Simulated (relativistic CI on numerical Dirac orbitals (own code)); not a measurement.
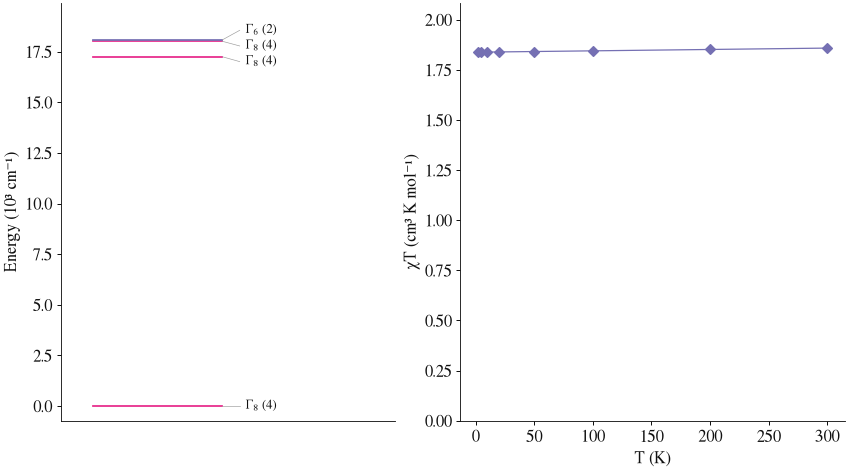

Cr³⁺ (3d³) in a field of Oh symmetry with 10Dq = 30,500 cm⁻¹. Labels give the double-group representation and, in brackets, the degeneracy; the lowest 4 of 39 levels are drawn. Method of calculation: Dirac CI, KLI exchange-only orbitals, Breit term, model QED, valence Slater integrals scaled by 0.8 (radial Dirac CI code). One open-shell configuration in a parametric field without covalency; powder susceptibility by Van Vleck's formula.

Question: What are the ground level and the first gap?

Answer: The free ion's lowest level is ⁴F₃/₂. The ground level is Γ₈, a quartet, with total spin S = 1.50 (from expectation values). The next level lies at 17,200 cm⁻¹ (Γ₈). The field lowers the ground state by 36,100 cm⁻¹ against the free ion. χT is 1.84 cm³ K mol⁻¹ at 2 K, 1.84 at 50 K and 1.86 at 300 K, an effective moment of 3.86 μB at room temperature.
